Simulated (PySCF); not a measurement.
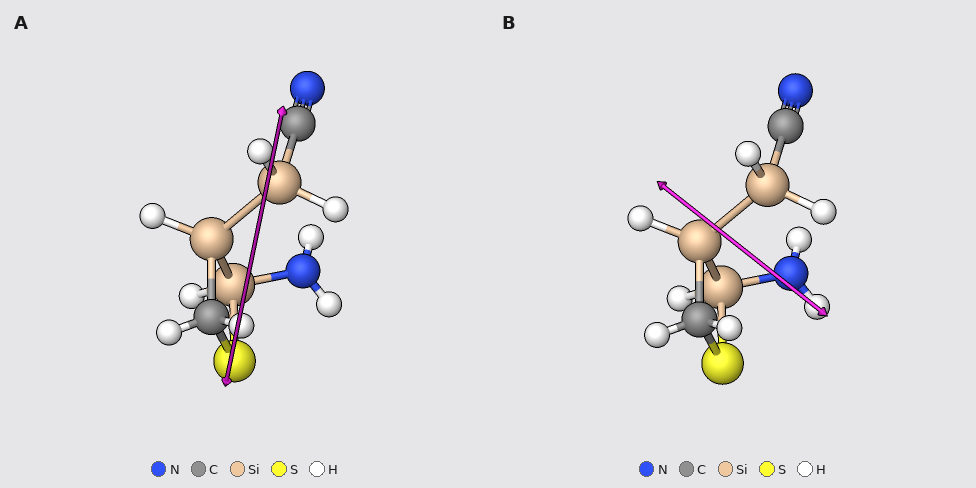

The double arrows show the directions of two transition dipoles from the ground state (lengths mean nothing). The computed structure is the end point of a GFN2-xTB optimisation. No frequency run is at hand to confirm it as a minimum. Properties computed with TDDFT ωB97X-D/def2-SVPD, vertical, gas phase, core orbitals frozen in the response (PySCF 2.14.0).

One belongs to singlet state 2 and one to singlet state 6. Which is which?

Answer. A: state 2, 5.27 eV (235 nm), oscillator strength 0.051, mainly HOMO−1 → LUMO (weight 0.85).
B: state 6, 6.00 eV (207 nm), oscillator strength 0.016, mainly HOMO → LUMO+2 (weight 0.55).

The geometry is semi-empirical. Around Si such bond lengths and angles can be off by a tenth of an ångström or more and by several degrees, and values that hang on the shape move with them.

The TDDFT wB97X-D/def2-SVPD run behind this (16 atoms in its input) needed 88 s of wall time on one thread of Intel Xeon at 2.7 GHz, with a peak memory of 1.1 GiB. The host was shared with other jobs, which can slow a run.
